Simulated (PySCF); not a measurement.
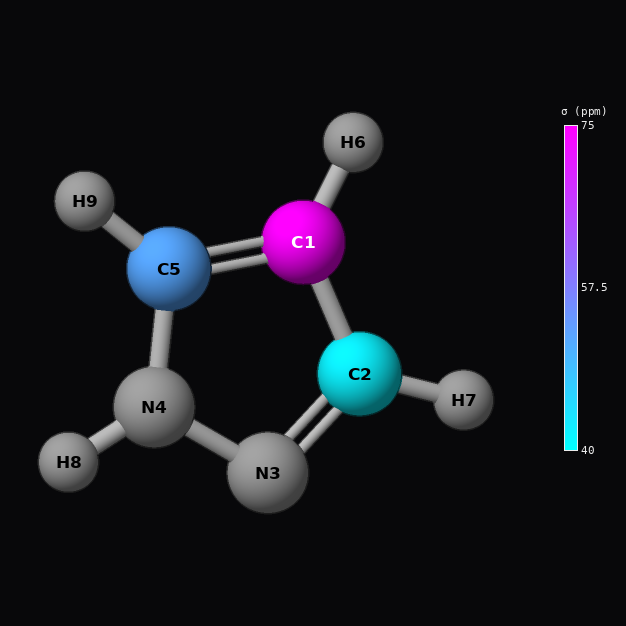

Atoms are coloured by their isotropic NMR shieldings (C only, the others grey). The computed structure is the end point of a PBE0-D3(BJ)/def2-SVP optimisation. No frequency run is at hand to confirm it as a minimum. Level of theory: GIAO PBE0/pcSseg-1 NMR shielding, non-relativistic, IEF-PCM chloroform (PySCF 2.14.0).

List the isotropic NMR shieldings of the C atoms.

| atom | σ (ppm) |
| --- | --- |
| C1 | 74.7 |
| C2 | 41.8 |
| C5 | 52.1 |

Time and hardware: the PBE0/pcSseg-1 NMR shielding run behind this (9 atoms in its input) took 11 s (wall time) on one thread of Arm Neoverse N1, with a peak memory of 0.52 GiB. The host was shared with other jobs, which can slow a run.
